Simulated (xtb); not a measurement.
# Geometry relaxation of CH5ClSi (part 1 of 3)

- system: CH5ClSi, SMILES [SiH3]CCl
- method: GFN2-xTB (xtb 6.7.1)

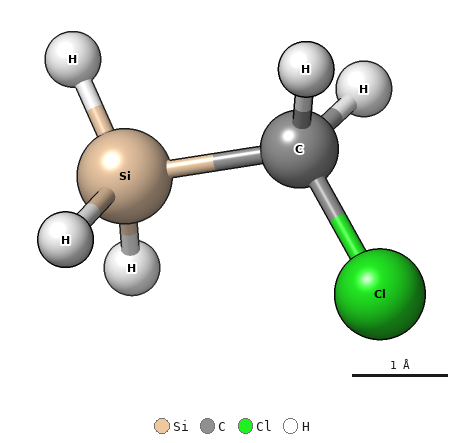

*The starting structure (ball-and-stick view, seen at a tilt).*

The input (geom.xyz)
```
8

Si    -0.97444     0.33095    -0.22069
C      0.85265    -0.26590     0.07874
Cl     0.99689    -1.52318     1.38580
H     -1.69303    -0.82661    -0.46110
H     -0.94072     1.31853    -1.18080
H     -1.34884     0.89305     1.25663
H      1.59292     0.66440     0.29125
H      1.43616    -0.62435    -0.94184
```

File input.inp
```
$opt
   hessian=lindh
$end
```

Run as:
```bash
xtb geom.xyz --input input.inp --gfn2 -c 0 --uhf 0 -o normal > geom.out
```

What the program printed
```
* xtb version 6.7.1
   ID    Z sym.   atoms
    1   14 Si     1
    2    6 C      2
    3   17 Cl     3
    4    1 H      4-8

           -------------------------------------------------
          |                Calculation Setup                |
           -------------------------------------------------

          program call               : xtb geom.xyz --input input.inp --gfn2 -c 0 --uhf 0 -o normal
          coordinate file            : geom.xyz
          omp threads                :                     1

           -------------------------------------------------
          |                 G F N 2 - x T B                 |
           -------------------------------------------------

      * Hamiltonian:
        H0-scaling (s, p, d)           1.850000    2.230000    2.230000
        zeta-weighting                 0.500000
      * Dispersion:
        s8                             2.700000
        a1                             0.520000
        a2                             5.000000
        s9                             5.000000
      * Repulsion:
        kExp                           1.500000    1.000000
        rExp                           1.000000
      * Coulomb:
        alpha                          2.000000
        third order                    shell-resolved
        anisotropic                    true
        a3                             3.000000
        a5                             4.000000
        cn-shift                       1.200000
        cn-exp                         4.000000
        max-rad                        5.000000

          ...................................................
          :                      SETUP                      :
          :.................................................:
          :  # basis functions                  29          :
          :  # atomic orbitals                  27          :
          :  # shells                           13          :
          :  # electrons                        20          :
          :  max. iterations                   250          :
          :  Hamiltonian                  GFN2-xTB          :
          :  restarted?                      false          :
          :  GBSA solvation                  false          :
          :  PC potential                    false          :
          :  electronic temp.          300.0000000     K    :
          :  accuracy                    1.0000000          :
          :  -> integral cutoff          0.2500000E+02      :
          :  -> integral neglect         0.1000000E-07      :
          :  -> SCF convergence          0.1000000E-05 Eh   :
          :  -> wf. convergence          0.1000000E-03 e    :
          :  Broyden damping             0.4000000          :
          :  net charge                          0          :
          :  unpaired electrons                  0          :
          ...................................................

 iter      E             dE          RMSdq      gap      omega  full diag
   1    -10.9055863 -0.109056E+02  0.624E+00    5.66       0.0  T
   2    -10.9874216 -0.818353E-01  0.316E+00    4.53       1.0  T
   3    -10.9883889 -0.967279E-03  0.181E+00    4.76       1.0  T
   4    -10.9886215 -0.232611E-03  0.986E-01    4.81       1.0  T
   5    -10.9888599 -0.238447E-03  0.520E-01    4.79       1.0  T
   6    -10.9888579  0.201577E-05  0.154E-01    4.76       1.0  T
   7    -10.9888871 -0.291799E-04  0.933E-02    4.75       1.0  T
   8    -10.9888953 -0.816769E-05  0.120E-02    4.74       3.0  T
   9    -10.9888955 -0.273566E-06  0.870E-03    4.74       4.1  T
  10    -10.9888957 -0.125674E-06  0.353E-03    4.75      10.0  T
  11    -10.9888957 -0.289126E-07  0.202E-03    4.75      17.5  T
  12    -10.9888957 -0.842853E-08  0.571E-04    4.75      61.9  T
  13    -10.9888957 -0.460151E-09  0.392E-04    4.75      90.1  T

   *** convergence criteria satisfied after 13 iterations ***

         #    Occupation            Energy/Eh            Energy/eV
      -------------------------------------------------------------
         1        2.0000           -1.0409596             -28.3260
       ...           ...                  ...                  ...
         4        2.0000           -0.4914097             -13.3719
         5        2.0000           -0.4828082             -13.1379
         6        2.0000           -0.4533178             -12.3354
         7        2.0000           -0.4470076             -12.1637
         8        2.0000           -0.4286881             -11.6652
         9        2.0000           -0.4034108             -10.9774
        10        2.0000           -0.3955593             -10.7637 (HOMO)
        11                         -0.2211778              -6.0186 (LUMO)
        12                         -0.2028557              -5.5200
        13                         -0.1748071              -4.7567
        14                         -0.1562602              -4.2521
        15                         -0.0983729              -2.6769
       ...                                ...                  ...
        27                          0.8930391              24.3008
      -------------------------------------------------------------
                  HL-Gap            0.1743815 Eh            4.7452 eV
             Fermi-level           -0.3083686 Eh           -8.3911 eV

 SCC (total)                   0 d,  0 h,  0 min,  0.006 sec
 SCC setup                      ...        0 min,  0.000 sec (  1.341%)
 Dispersion                     ...        0 min,  0.000 sec (  0.479%)
 classical contributions        ...        0 min,  0.000 sec (  0.202%)
 integral evaluation            ...        0 min,  0.001 sec ( 14.092%)
 iterations                     ...        0 min,  0.003 sec ( 56.842%)
 molecular gradient             ...        0 min,  0.001 sec ( 25.490%)
 printout                       ...        0 min,  0.000 sec (  1.380%)

         :::::::::::::::::::::::::::::::::::::::::::::::::::::
         ::                     SUMMARY                     ::
         :::::::::::::::::::::::::::::::::::::::::::::::::::::
         :: total energy             -10.926024239801 Eh    ::
         :: gradient norm              0.145772170938 Eh/a0 ::
         :: HOMO-LUMO gap              4.745162191247 eV    ::
         ::.................................................::
         :: SCC energy               -10.988893983509 Eh    ::
         :: -> isotropic ES            0.017896805380 Eh    ::
         :: -> anisotropic ES          0.002321544728 Eh    ::
         :: -> anisotropic XC          0.005086290102 Eh    ::
         :: -> dispersion             -0.004275905284 Eh    ::
         :: repulsion energy           0.062869743708 Eh    ::
         :: add. restraining           0.000000000000 Eh    ::
         :: total charge              -0.000000000000 e     ::
         :::::::::::::::::::::::::::::::::::::::::::::::::::::

      -----------------------------------------------------------
     |                   =====================                   |
     |                        A N C O P T                        |
     |                   =====================                   |
     |               Approximate Normal Coordinate               |
     |                Rational Function Optimizer                |
      -----------------------------------------------------------
      -----------------------------------------------------------
     |                   =====================                   |
     |                        A N C O P T                        |
     |                   =====================                   |
     |               Approximate Normal Coordinate               |
     |                Rational Function Optimizer                |
      -----------------------------------------------------------

          ...................................................
          :                      SETUP                      :
          :.................................................:
          :   optimization level            normal          :
          :   max. optcycles                   200          :
          :   ANC micro-cycles                  20          :
          :   degrees of freedom                18          :
          :.................................................:
          :   RF solver                   davidson          :
          :   write xtbopt.log                true          :
          :   linear?                        false          :
          :   energy convergence         0.5000000E-05 Eh   :
          :   grad. convergence          0.1000000E-02 Eh/α :
          :   maxmium RF displ.          1.0000000          :
          :   Hlow (freq-cutoff)         0.1000000E-01      :
          :   Hmax (freq-cutoff)         5.0000000          :
          :   S6 in model hess.         20.0000000          :
          ...................................................

generating ANC from exact Hessian ...
Using Lindh-Hessian (2007)
 Shifting diagonal of input Hessian by    8.7279515433813567E-003
 Lowest  eigenvalues of input Hessian
    0.000000    0.000000    0.000000    0.000000    0.000000    0.000000
    0.010000    0.017865    0.024015    0.031140    0.037935    0.048536
    0.052912    0.057002    0.061995    0.105888    0.143738    0.223522
 Highest eigenvalues
    0.437824    0.615026    0.633547    0.931584    1.168732    1.327198

........................................................................
.............................. CYCLE    1 ..............................
........................................................................

 iter      E             dE          RMSdq      gap      omega  full diag
   1    -10.9888957 -0.109889E+02  0.237E-04    4.75       0.0  T
   2    -10.9888957 -0.762537E-10  0.125E-04    4.75     281.8  T
   3    -10.9888957 -0.199094E-10  0.110E-04    4.75     320.0  T
     SCC iter.                  ...        0 min,  0.001 sec
     gradient                   ...        0 min,  0.001 sec
 * total energy  :   -10.9260242 Eh     change       -0.5911200E-09 Eh
   gradient norm :     0.1457743 Eh/α   predicted     0.0000000E+00 (-100.00%)
   displ. norm   :     0.3641980 α      lambda       -0.4005500E-01
   maximum displ.:     0.2023340 α      in ANC's #14, #6, #11, ...

........................................................................
.............................. CYCLE    2 ..............................
........................................................................

 iter      E             dE          RMSdq      gap      omega  full diag
   1    -11.0175151 -0.110175E+02  0.986E-01    5.01       0.0  T
   2    -11.0176203 -0.105122E-03  0.632E-01    5.02       1.0  T
   3    -11.0176472 -0.269529E-04  0.168E-01    5.03       1.0  T
   4    -11.0176514 -0.418052E-05  0.809E-02    5.02       1.0  T
   5    -11.0176609 -0.953325E-05  0.223E-02    5.03       1.6  T
   6    -11.0176615 -0.590656E-06  0.165E-02    5.03       2.1  T
   7    -11.0176623 -0.760978E-06  0.906E-03    5.03       3.9  T
   8    -11.0176625 -0.273576E-06  0.419E-03    5.03       8.4  T
   9    -11.0176626 -0.366163E-07  0.166E-03    5.03      21.3  T
  10    -11.0176626 -0.581963E-08  0.113E-03    5.03      31.3  T
  11    -11.0176626 -0.266808E-08  0.333E-04    5.03     106.2  T
  12    -11.0176626 -0.240147E-09  0.127E-04    5.03     278.6  T
     SCC iter.                  ...        0 min,  0.002 sec
     gradient                   ...        0 min,  0.009 sec
 * total energy  :   -10.9536521 Eh     change       -0.2762784E-01 Eh
   gradient norm :     0.0590912 Eh/α   predicted    -0.2268394E-01 ( -17.89%)
   displ. norm   :     0.2802012 α      lambda       -0.1330965E-01
   maximum displ.:     0.1487418 α      in ANC's #14, #11, #6, ...

........................................................................
.............................. CYCLE    3 ..............................
........................................................................

 iter      E             dE          RMSdq      gap      omega  full diag
   1    -11.0436796 -0.110437E+02  0.755E-01    5.18       0.0  T
   2    -11.0437854 -0.105842E-03  0.463E-01    5.17       1.0  T
   3    -11.0437860 -0.555395E-06  0.223E-01    5.20       1.0  T
   4    -11.0438203 -0.343485E-04  0.938E-02    5.19       1.0  T
   5    -11.0438218 -0.143132E-05  0.272E-02    5.19       1.3  T
   6    -11.0438220 -0.272367E-06  0.164E-02    5.19       2.2  T
   7    -11.0438222 -0.160788E-06  0.412E-03    5.19       8.6  T
   8    -11.0438222 -0.289797E-07  0.183E-03    5.19      19.3  T
   9    -11.0438222 -0.931022E-08  0.876E-04    5.19      40.3  T
  10    -11.0438222 -0.171132E-08  0.372E-04    5.19      95.1  T
     SCC iter.                  ...        0 min,  0.002 sec
     gradient                   ...        0 min,  0.001 sec
 * total energy  :   -10.9556958 Eh     change       -0.2043744E-02 Eh
   gradient norm :     0.0525451 Eh/α   predicted    -0.7177318E-02 ( 251.18%)
   displ. norm   :     0.1810216 α      lambda       -0.6561742E-02
   maximum displ.:     0.0888712 α      in ANC's #6, #11, #4, ...

........................................................................
.............................. CYCLE    4 ..............................
........................................................................
```

Run time: the xtb run behind this (8 atoms in its input) took 0.1 s of wall time on one thread of Intel Xeon at 2.7 GHz. The host was shared, so the time is rough.
